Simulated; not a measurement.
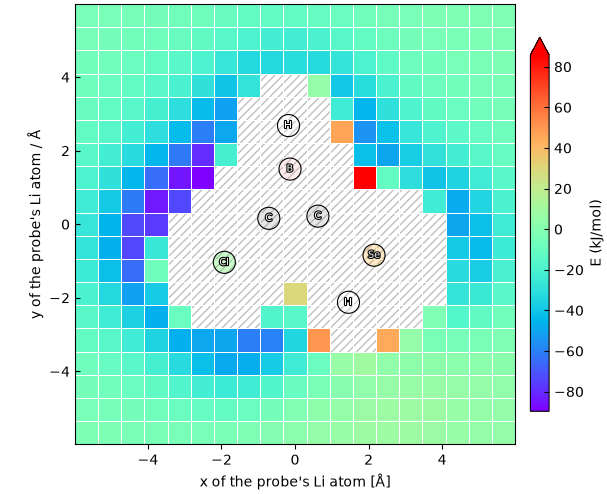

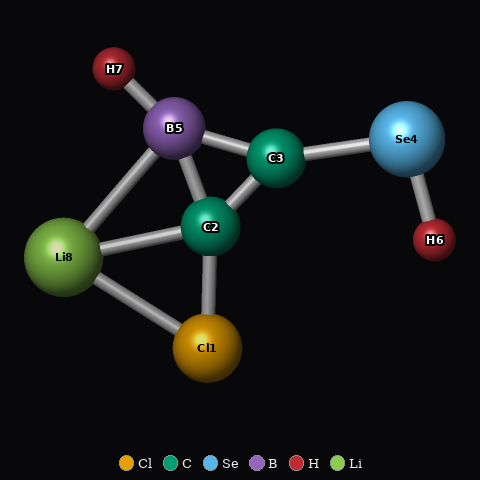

Energy landscape of C₂H₂BClSe (SMILES ClC1=C([SeH])B1) with the probe Li+. The probe is moved over the molecule's main plane. First axis: x of the probe's Li atom. Second axis: y of the probe's Li atom. Nothing is relaxed (molecule and probe rigid). The scan uses a 19 × 19 grid. At 88 points there is no value (left out of the scan, as a rule where atoms come close). Points are written as (first, second). Energies are in kJ/mol, from molecule and probe far apart, each relaxed in its own basis (no counterpoise correction). Level of theory: RHF/def2-SVP.

In the figure: one coloured cell a grid point, labelled circles for the molecule's atoms, projected on the plane, one colour for all values above the top of the scale, hatched blanks where no value was computed. The second picture is the structure at the lowest point.

Summarise what can be read from the map.

Answer. The lowest grid point is at (−2.52 Å, 1.26 Å) [nearest 1 C at 2.12 Å], −90 kJ/mol from molecule and probe far apart, each relaxed in its own basis (no counterpoise correction). The highest grid point, (1.89 Å, 1.26 Å) [nearest 1 C at 1.64 Å], lies 176 kJ/mol above the lowest.

The input of one point:

```yaml
crystal:
  periodic: [false, false, false]
  atoms:
    - { symbol: Cl, position_ang: [-1.921851, -1.036169, 2.0e-06] }
    - { symbol: C, position_ang: [-0.713056, 0.160348, -1.0e-06] }
    - { symbol: C, position_ang: [0.62253, 0.219178, -1.7e-05] }
    - { symbol: Se, position_ang: [2.148147, -0.842551, 7.0e-06] }
    - { symbol: B, position_ang: [-0.135769, 1.499194, 8.0e-06] }
    - { symbol: H, position_ang: [1.453662, -2.122838, 8.4e-05] }
    - { symbol: H, position_ang: [-0.176609, 2.682074, 3.0e-05] }
    - { symbol: Li, position_ang: [-2.52, 1.26, 0.0] }
total_charge: 1
basis:
  gaussian: { orbitals: def2-SVP }
hamiltonian:
  xc: hf
output:
  forces: true
```

Time for the 273 points that were run: 14 min on 1 thread of Arm Neoverse V2, with other jobs on the host.
